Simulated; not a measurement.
Geometry relaxation of C₂HF₃O₂

The run: geometry relaxation of C₂HF₃O₂. Method and program: HF/STO-3G, RHF.

The geometry comes from this level: PBE0-D4/def2-TZVP.

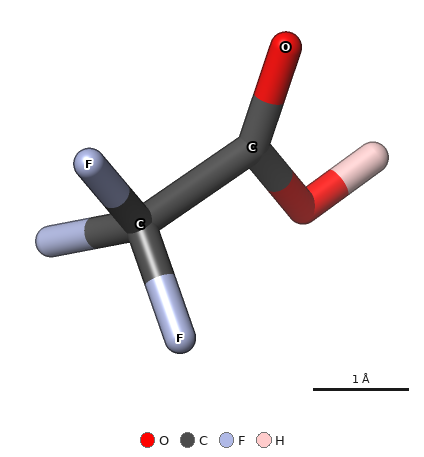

Figure 1. The input geometry (stick view, seen at a tilt). Bond lengths as drawn: C–C 1.55 Å, C–F 1.32 to 1.33 Å, C–O 1.19 to 1.33 Å and H–O 0.97 Å.

Results in brief:

```csv
quantity,value
outcome,converged
total energy,−517.179959 hartree
basis functions,36
largest force,0.001 eV/Å
SCF solution under orbital rotations,stable
HOMO,−9.81 eV
LUMO,6.99 eV
dipole moment,1.41 D
hardware,"1 thread of Arm Neoverse V2, 24 GiB of memory available, shared host"
wall time,7.8 s
peak memory,0.11 GiB
```

Input file:
```yaml
crystal:
  periodic: [false, false, false]
  atoms:
    - {symbol: O, position_ang: [1.701390, -0.309410, 0.229740]}
    - {symbol: C, position_ang: [0.511460, -0.349980, 0.214300]}
    - {symbol: O, position_ang: [-0.253260, -1.304740, 0.729890]}
    - {symbol: C, position_ang: [-0.371350, 0.741370, -0.431300]}
    - {symbol: F, position_ang: [0.382180, 1.695120, -0.946090]}
    - {symbol: F, position_ang: [-1.180850, 1.279960, 0.479630]}
    - {symbol: F, position_ang: [-1.119800, 0.216820, -1.400730]}
    - {symbol: H, position_ang: [0.330230, -1.969150, 1.124540]}
basis:
  gaussian:
    orbitals: STO-3G
relax:
  f_tol: 0.002
output: {orbitals: {seedname: orbitals}}
hamiltonian:
  xc: hf
```

Run as:
```bash
dft run input.yaml --threads 1 --pin off --max-ram 3480MiB --events-out events.jsonl --progress --plain --runs-dir runs
```

The program's output:
```
The last accepted step is kept in runs//last_step.txt (removed where the run ends without a failure and the disk answers)
Functional definition: HF
  name "HF"
  exchange = exact_x
  correlation = 0
563 factors; integrals over basis functions are off by at most 1.0e-5 eV
mean field evaluation 1: about -14063.2246 eV, gradient 5.4e1 eV
mean field evaluation 2: about -14063.4644 eV, gradient 5.4e1 eV
mean field evaluation 4: about -14072.6675 eV, gradient 4.8e0 eV
mean field evaluation 8: about -14072.8042 eV, gradient 4.9e-2 eV
mean field -14072.79606406 eV, -517.1657164705 hartree, gradient 1.2e-5 eV, S^2 0.000000; 0 other end points of the search recorded, 0 dependent functions left out
the calculation of the forces begins
reference -14072.79606406 eV, -517.1657164705 hartree; 28, 28 occupied and 8, 8 virtual orbitals, 563 factors
relax step   1: F+E_penalty+E_count = -14072.79606406 eV  Δ(F+E_penalty+E_count) = +0.000e0 eV  max|allowed force component| = 3.127e0 eV/Å  Δτ_max = 0.0000 Å  (30 SCF iters, accepted)
these checks for a lower state are left out or cut short: starts, cluster_reference, orbital_swaps, neighbouring_geometries, increment
563 factors; integrals over basis functions are off by at most 9.8e-6 eV
mean field evaluation 16: about -14073.1613 eV, gradient 5.0e-1 eV
mean field -14073.16216961 eV, -517.1791706014 hartree, gradient 1.3e-5 eV, S^2 0.000000; 0 other end points of the search recorded, 0 dependent functions left out
the calculation of the forces begins
reference -14073.16216961 eV, -517.1791706014 hartree; 28, 28 occupied and 8, 8 virtual orbitals, 563 factors
relax step   2: F+E_penalty+E_count = -14073.16216961 eV  Δ(F+E_penalty+E_count) = -3.661e-1 eV  max|allowed force component| = 9.678e-1 eV/Å  Δτ_max = 0.0527 Å  (27 SCF iters, accepted)
these checks for a lower state are left out or cut short: starts, cluster_reference, orbital_swaps, neighbouring_geometries, increment
563 factors; integrals over basis functions are off by at most 9.8e-6 eV
mean field -14073.18178993 eV, -517.1798916346 hartree, gradient 1.4e-5 eV, S^2 0.000000; 0 other end points of the search recorded, 0 dependent functions left out
the calculation of the forces begins
reference -14073.18178993 eV, -517.1798916346 hartree; 28, 28 occupied and 8, 8 virtual orbitals, 563 factors
relax step   3: F+E_penalty+E_count = -14073.18178993 eV  Δ(F+E_penalty+E_count) = -1.962e-2 eV  max|allowed force component| = 1.963e-1 eV/Å  Δτ_max = 0.0170 Å  (29 SCF iters, accepted)
these checks for a lower state are left out or cut short: starts, cluster_reference, orbital_swaps, neighbouring_geometries, increment
563 factors; integrals over basis functions are off by at most 9.8e-6 eV
mean field -14073.18332735 eV, -517.1799481337 hartree, gradient 1.5e-5 eV, S^2 0.000000; 0 other end points of the search recorded, 0 dependent functions left out
the calculation of the forces begins
reference -14073.18332735 eV, -517.1799481337 hartree; 28, 28 occupied and 8, 8 virtual orbitals, 563 factors
relax step   4: F+E_penalty+E_count = -14073.18332735 eV  Δ(F+E_penalty+E_count) = -1.537e-3 eV  max|allowed force component| = 6.580e-2 eV/Å  Δτ_max = 0.0092 Å  (29 SCF iters, accepted)
these checks for a lower state are left out or cut short: starts, cluster_reference, orbital_swaps, neighbouring_geometries, increment
563 factors; integrals over basis functions are off by at most 9.8e-6 eV
mean field evaluation 32: about -14073.1833 eV, gradient 3.8e-4 eV
mean field -14073.18328150 eV, -517.1799464490 hartree, gradient 1.5e-5 eV, S^2 0.000000; 0 other end points of the search recorded, 0 dependent functions left out
the calculation of the forces begins
reference -14073.18328150 eV, -517.1799464490 hartree; 28, 28 occupied and 8, 8 virtual orbitals, 563 factors
relax step   5: F+E_penalty+E_count = -14073.18328150 eV  Δ(F+E_penalty+E_count) = +4.584e-5 eV  max|allowed force component| = 1.277e-1 eV/Å  Δτ_max = 0.0107 Å  (29 SCF iters, rejected (line search))
these checks for a lower state are left out or cut short: starts, cluster_reference, orbital_swaps, neighbouring_geometries, increment
563 factors; integrals over basis functions are off by at most 9.8e-6 eV
mean field -14073.18361928 eV, -517.1799588619 hartree, gradient 1.5e-5 eV, S^2 0.000000; 0 other end points of the search recorded, 0 dependent functions left out
the calculation of the forces begins
reference -14073.18361928 eV, -517.1799588619 hartree; 28, 28 occupied and 8, 8 virtual orbitals, 563 factors
relax step   6: F+E_penalty+E_count = -14073.18361928 eV  Δ(F+E_penalty+E_count) = -2.919e-4 eV  max|allowed force component| = 6.769e-3 eV/Å  Δτ_max = 0.0052 Å  (29 SCF iters, accepted)
these checks for a lower state are left out or cut short: starts, cluster_reference, orbital_swaps, neighbouring_geometries, increment
563 factors; integrals over basis functions are off by at most 9.8e-6 eV
mean field -14073.18362236 eV, -517.1799589754 hartree, gradient 1.5e-5 eV, S^2 0.000000; 0 other end points of the search recorded, 0 dependent functions left out
the calculation of the forces begins
reference -14073.18362236 eV, -517.1799589754 hartree; 28, 28 occupied and 8, 8 virtual orbitals, 563 factors
relax step   7: F+E_penalty+E_count = -14073.18362236 eV  Δ(F+E_penalty+E_count) = -3.088e-6 eV  max|allowed force component| = 7.469e-3 eV/Å  Δτ_max = 0.0009 Å  (30 SCF iters, accepted)
these checks for a lower state are left out or cut short: starts, cluster_reference, orbital_swaps, neighbouring_geometries, increment
563 factors; integrals over basis functions are off by at most 9.8e-6 eV
mean field -14073.18362434 eV, -517.1799590482 hartree, gradient 1.5e-5 eV, S^2 0.000000; 0 other end points of the search recorded, 0 dependent functions left out
the calculation of the forces begins
reference -14073.18362434 eV, -517.1799590482 hartree; 28, 28 occupied and 8, 8 virtual orbitals, 563 factors
relax step   8: F+E_penalty+E_count = -14073.18362434 eV  Δ(F+E_penalty+E_count) = -1.979e-6 eV  max|allowed force component| = 1.413e-3 eV/Å  Δτ_max = 0.0004 Å  (30 SCF iters, accepted)
```

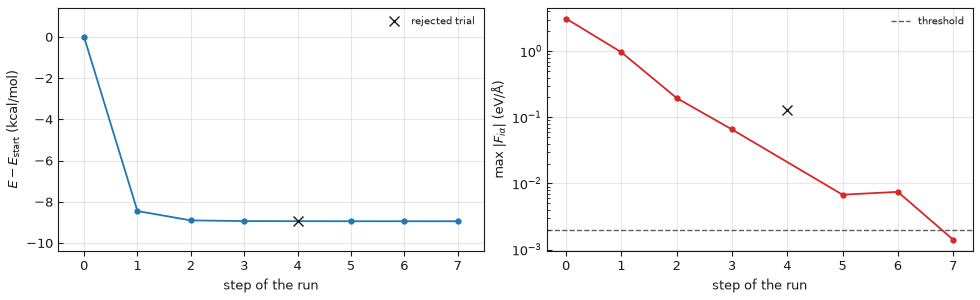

Figure 2. Progress of the relaxation, step by step (the first geometry is step 0 here and step 1 in the log).

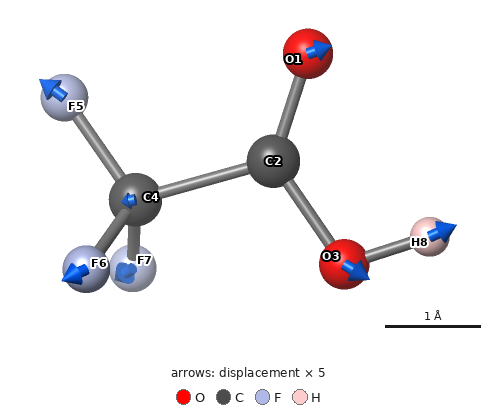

Figure 3. The starting structure with the displacements as blue arrows, magnified 5 times (ball-and-stick view, seen at a tilt). The two geometries are laid on each other by the best rigid fit. The atom that moves furthest after the best rigid fit is F5 (0.068 Å). Largest moves by element: F 0.068 Å, O 0.065 Å, H 0.064 Å, C 0.033 Å. Among the contacts that change: C2–O3 1.327 → 1.385 Å, C4–F5 1.320 → 1.370 Å, C2–C4 1.545 → 1.592 Å, C4–F6 1.332 → 1.372 Å. Among the angles that change: C2–O3–H8 107.7° → 105.0°, O1–C2–O3 126.5° → 124.5°. The energy falls by 8.94 kcal/mol in 7 geometry steps. Largest force component: 3.1 eV/Å at the start, 0.0014 eV/Å at the end. The line search rejected the trial step at point 4 (counted from 0) and went back. (Atoms are counted from 1 in the order of the input.)

```
563 factors; integrals over basis functions are off by at most 9.8e-6 eV
mean field -14073.18362434 eV, -517.1799590482 hartree, gradient 1.5e-5 eV, S^2 0.000000; 1 other end points of the search recorded, 0 dependent functions left out
the calculation of the forces begins
reference -14073.18362434 eV, -517.1799590482 hartree; 28, 28 occupied and 8, 8 virtual orbitals, 563 factors
Total energy: -14073.18362434 eV, -517.1799590482 hartree
Atom 0 at     1.735873    -0.346260     0.251869 Å, force    -0.001413     0.000288    -0.000147 eV/Å
Atom 1 at     0.522440    -0.358997     0.219910 Å, force     0.001144    -0.000631     0.000308 eV/Å
Atom 2 at    -0.265647    -1.360615     0.760949 Å, force    -0.000605     0.000712    -0.000342 eV/Å
Atom 3 at    -0.387540     0.765701    -0.445579 Å, force     0.000145     0.000200    -0.000130 eV/Å
Atom 4 at     0.400374     1.751949    -0.977784 Å, force     0.000222    -0.000029     0.000020 eV/Å
Atom 5 at    -1.221080     1.326412     0.489122 Å, force     0.000031    -0.000358     0.000007 eV/Å
Atom 6 at    -1.158355     0.231414    -1.447196 Å, force     0.000005    -0.000158     0.000296 eV/Å
Atom 7 at     0.373935    -2.009614     1.148690 Å, force     0.000470    -0.000025    -0.000011 eV/Å
Dipole moment:     0.036282    -0.252828     0.144182 e Å
```

Trajectory as extended XYZ (Å, eV, eV/Å), 8 frames, from step=1 to step=8:
```
8
Properties=species:S:1:pos:R:3:forces:R:3 step=1 energy=-14072.79606
O     1.7014   -0.3094    0.2297    3.1272  -0.1247   0.1705
C     0.5115   -0.3500    0.2143   -0.0622   1.1448  -0.6474
O    -0.2533   -1.3047    0.7299   -2.6163  -1.5860   0.8126
C    -0.3714    0.7414   -0.4313    0.0565  -1.0197   0.5781
F     0.3822    1.6951   -0.9461    2.0645   2.4680  -1.3282
F    -1.1808    1.2800    0.4796   -1.7636   1.1454   2.0000
F    -1.1198    0.2168   -1.4007   -1.6319  -1.1705  -2.0971
H     0.3302   -1.9691    1.1245    0.8258  -0.8574   0.5115
8
Properties=species:S:1:pos:R:3:forces:R:3 step=2 energy=-14073.16217
O     1.7432   -0.3248    0.2398   -0.3621  -0.1533   0.0757
C     0.5258   -0.3572    0.2190    0.9678   0.4442  -0.2220
O    -0.2593   -1.3421    0.7508   -0.6389  -0.5316   0.2805
C    -0.3839    0.7593   -0.4418   -0.0265  -0.2488   0.1407
F     0.3952    1.7391   -0.9706    0.3845   0.4853  -0.2621
F    -1.2139    1.3139    0.4893   -0.2886   0.1943   0.3306
F    -1.1514    0.2250   -1.4363   -0.2661  -0.1911  -0.3503
H     0.3444   -2.0132    1.1497    0.2299   0.0010   0.0069
8
Properties=species:S:1:pos:R:3:forces:R:3 step=3 energy=-14073.18179
O     1.7403   -0.3366    0.2464    0.0137  -0.0812   0.0456
C     0.5271   -0.3598    0.2204    0.0598   0.1963  -0.1066
O    -0.2629   -1.3557    0.7584   -0.1371  -0.1588   0.0849
C    -0.3862    0.7642   -0.4447   -0.0433  -0.0174   0.0075
F     0.3999    1.7516   -0.9775   -0.0066  -0.0060   0.0033
F    -1.2210    1.3237    0.4906    0.0259  -0.0095  -0.0209
F    -1.1581    0.2288   -1.4458    0.0239   0.0139   0.0197
H     0.3609   -2.0162    1.1522    0.0638   0.0627  -0.0335
8
Properties=species:S:1:pos:R:3:forces:R:3 step=4 energy=-14073.18333
O     1.7386   -0.3424    0.2496   -0.0281  -0.0403   0.0231
C     0.5250   -0.3594    0.2204   -0.0208   0.0658  -0.0416
O    -0.2655   -1.3591    0.7602    0.0119  -0.0265   0.0161
C    -0.3873    0.7650   -0.4452    0.0035   0.0109  -0.0046
F     0.4004    1.7520   -0.9778   -0.0242  -0.0234   0.0123
F    -1.2215    1.3256    0.4899    0.0224  -0.0148  -0.0222
F    -1.1586    0.2303   -1.4470    0.0218   0.0116   0.0259
H     0.3689   -2.0121    1.1499    0.0135   0.0168  -0.0089
8
Properties=species:S:1:pos:R:3:forces:R:3 step=5 energy=-14073.18328 accepted=F
O     1.7328   -0.3476    0.2524    0.0044   0.0120  -0.0068
C     0.5191   -0.3606    0.2208    0.1040   0.0875  -0.0460
O    -0.2642   -1.3625    0.7625   -0.0312  -0.1277   0.0703
C    -0.3880    0.7662   -0.4459   -0.0345  -0.0012  -0.0005
F     0.4018    1.7516   -0.9775    0.0019  -0.0198   0.0113
F    -1.2219    1.3293    0.4877    0.0103  -0.0117  -0.0098
F    -1.1589    0.2339   -1.4489    0.0093   0.0030   0.0155
H     0.3794   -2.0104    1.1489   -0.0641   0.0580  -0.0340
8
Properties=species:S:1:pos:R:3:forces:R:3 step=6 energy=-14073.18362
O     1.7359   -0.3456    0.2514    0.0016  -0.0046   0.0012
C     0.5225   -0.3590    0.2197   -0.0059  -0.0007   0.0051
O    -0.2656   -1.3606    0.7611   -0.0022   0.0068  -0.0050
C    -0.3876    0.7657   -0.4456    0.0023  -0.0043   0.0003
F     0.4007    1.7518   -0.9776   -0.0033   0.0004   0.0000
F    -1.2212    1.3263    0.4892    0.0012   0.0001  -0.0019
F    -1.1583    0.2313   -1.4472   -0.0003   0.0024   0.0001
H     0.3735   -2.0099    1.1489    0.0066  -0.0001   0.0002
8
Properties=species:S:1:pos:R:3:forces:R:3 step=7 energy=-14073.18362
O     1.7358   -0.3463    0.2518   -0.0015   0.0012   0.0018
C     0.5224   -0.3589    0.2202    0.0011  -0.0019  -0.0075
O    -0.2657   -1.3606    0.7611    0.0008  -0.0014   0.0024
C    -0.3876    0.7656   -0.4456   -0.0007   0.0042   0.0013
F     0.4004    1.7518   -0.9777    0.0013   0.0006  -0.0009
F    -1.2211    1.3265    0.4890   -0.0011   0.0001   0.0015
F    -1.1584    0.2315   -1.4472    0.0015  -0.0022   0.0008
H     0.3741   -2.0096    1.1484   -0.0014  -0.0006   0.0007
8
Properties=species:S:1:pos:R:3:forces:R:3 step=8 energy=-14073.18362
O     1.7359   -0.3463    0.2519   -0.0014   0.0003  -0.0001
C     0.5224   -0.3590    0.2199    0.0011  -0.0006   0.0003
O    -0.2656   -1.3606    0.7609   -0.0006   0.0007  -0.0003
C    -0.3875    0.7657   -0.4456    0.0001   0.0002  -0.0001
F     0.4004    1.7519   -0.9778    0.0002   0.0000   0.0000
F    -1.2211    1.3264    0.4891    0.0000  -0.0004   0.0000
F    -1.1584    0.2314   -1.4472    0.0000  -0.0002   0.0003
H     0.3739   -2.0096    1.1487    0.0005   0.0000   0.0000
```

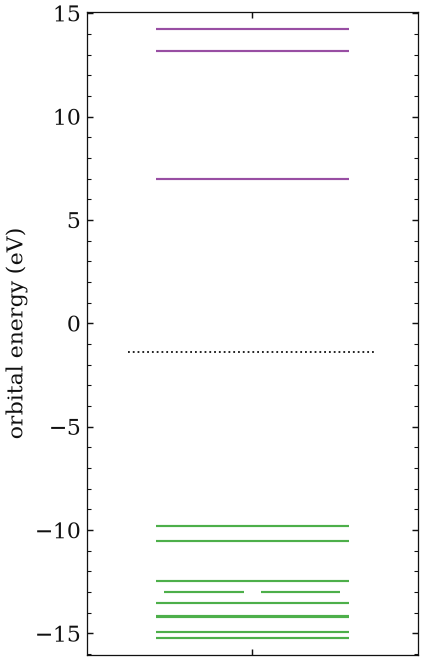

Figure 4. Orbital energies near the frontier; the dotted line parts filled from empty levels, and levels within 0.02 eV of each other stand side by side. Highest filled −9.81 eV, lowest empty 6.99 eV, 16.80 eV apart.
